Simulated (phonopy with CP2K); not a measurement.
# TaO₂: zone-centre modes as displacements

A single layer of TaO₂ with a hexagonal cell, 2.2 Å from its lowest to its highest nuclei; a = 2.918 Å in the plane. The arrows show how the atoms move in two of the vibrations at the zone centre; half a period later all arrows turn round. Modes computed with LDA in CP2K and phonopy from the forces in 1 × 1 × 1 supercells with displaced atoms (18 × 18 × 1 k-points for the unit cell).

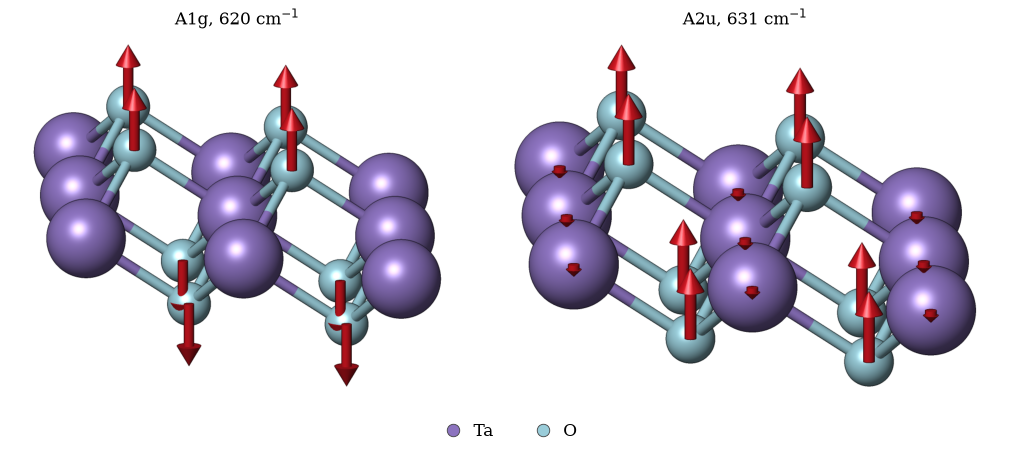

- The A1g mode at 620 cm⁻¹: only O atoms move.
- The A2u mode at 631 cm⁻¹: O has 85 % of the kinetic energy.

The run (CP2K, forces on displaced supercells, LDA, TaO2, 3 atoms, k-mesh 18×18×1, basis DZVP-MOLOPT-SR-GTH, supercell 1×1×1) took 2.2 min on 2 threads of Arm Neoverse V2, shared host.
